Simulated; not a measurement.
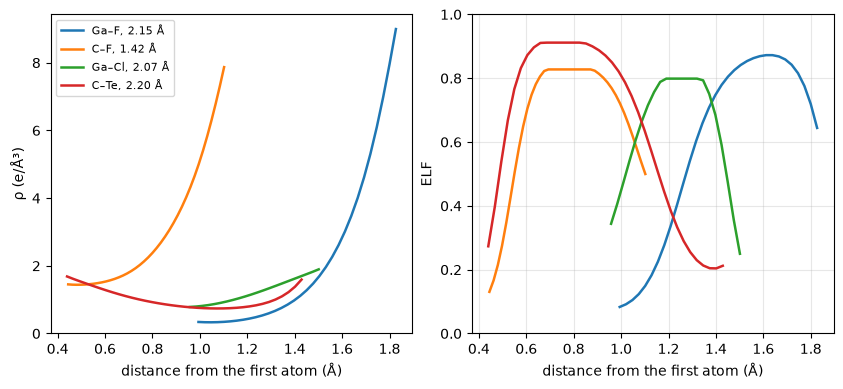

The picture shows: CH$_{2}$ClFGaTe (charge +1). Electron density and electron localisation function along straight lines between neighbouring atoms. The curves leave out the atomic cores.

Geometry: PBE0-D3(BJ)/def2-SVP; core potentials replace the inner electrons of Te.

Method: isolated molecule in a Gaussian basis; Kohn-Sham density functional theory, functional PBE0.

```xyz
7

C     1.3012    2.0696    0.8670
Cl   -0.4354   -2.1946    1.0126
F     1.4349    0.7060    1.2480
Ga   -0.4023   -0.1737    0.5625
Te   -0.6656    2.1837   -0.1081
H     1.3362    2.6739    1.7813
H     2.1143    2.2992    0.1679
```

> What can be read from the curves?

Ga–F (2.15 Å): ρ at the midpoint is about 0.33 e/Å³; the ELF is about 0.10 at the midpoint.
C–F (1.42 Å): the density is about 1.8 e/Å³ at the midpoint, with its minimum of 1.4 e/Å³ about 0.5 Å from C; the ELF peaks at about 0.85 between the atoms: a polar covalent bond.
Ga–Cl (2.07 Å): ρ at the midpoint is about 0.84 e/Å³; the ELF peaks at about 0.80 in the valence shell of Cl, 0.9 Å from its nucleus, and is about 0.55 at the midpoint.
C–Te (2.20 Å): the density is about 0.74 e/Å³ at the midpoint; the ELF peaks at about 0.90 between the atoms (a covalent bond).

Run time: the run behind this (7 atoms in its input) took 23 s of wall time on 2 threads of Arm Neoverse V1. Launch command: `dft run input.yaml --threads 2 --pin off --max-ram 4350MiB --events-out events.jsonl --progress --plain --runs-dir runs`. The host was shared, and the program was a development build.
